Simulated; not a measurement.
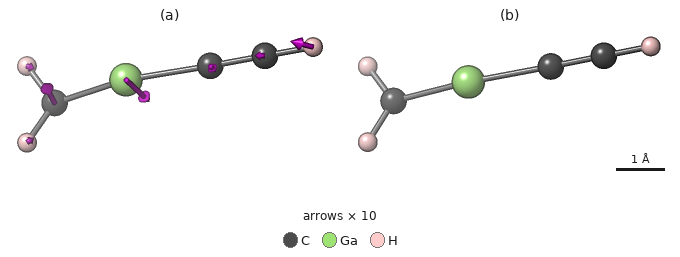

The structure of C$_{3}$H$_{3}$Ga before (left) and after (right) a relaxation, at one scale. The purple arrows give the displacements, magnified 10 times.

The picture is a ball-and-stick view, seen at a tilt.



Computed with an electronic-structure code, RKS PBE0-D4/def2-TZVP.

The input:
```yaml
crystal:
  periodic: [false, false, false]
  atoms:
    - {symbol: C, position_ang: [-0.813736, 1.224141, -0.799371]}
    - {symbol: Ga, position_ang: [0.050278, -0.106892, 0.046241]}
    - {symbol: C, position_ang: [0.916124, -1.707839, 0.494586]}
    - {symbol: C, position_ang: [1.488947, -2.744252, 0.835383]}
    - {symbol: H, position_ang: [-0.242569, 2.129891, -1.065411]}
    - {symbol: H, position_ang: [1.992066, -3.657271, 1.129268]}
    - {symbol: H, position_ang: [-1.881278, 1.380083, -0.568308]}
basis:
  gaussian: {orbitals: def2-TZVP}
hamiltonian: {xc: pbe0, dispersion: d4}
relax: {f_tol: 0.005, max_steps: 200}
```

Launched with:
```bash
dft run in.yaml --threads 2 --pin off --events-out ev --progress --plain --max-ram 4352MiB
```

What changed between the two?

The largest move after the best rigid fit is that of Ga2, 0.10 Å. By element the largest moves are Ga 0.10 Å, C 0.09 Å, H 0.05 Å. Near-neighbour distances that change, for instance: C1–Ga2 1.798 → 1.773 Å, C3–C4 1.232 → 1.208 Å, C1–H5 1.103 → 1.083 Å, C4–H6 1.083 → 1.067 Å. Bond angles that change, for instance: C1–Ga2–C3 165.2° → 173.6°, Ga2–C1–H5 118.2° → 120.4°. The energy falls by 5.07 kJ/mol in 8 accepted moves (9 points after the start). Largest force component: 1.8 eV/Å at the start, 0.0015 eV/Å at the end. The line search rejected the trial step at point 3 of the run, counted from 0. Cost: 38 s on 2 threads of Arm Neoverse V2, with other jobs on the host.
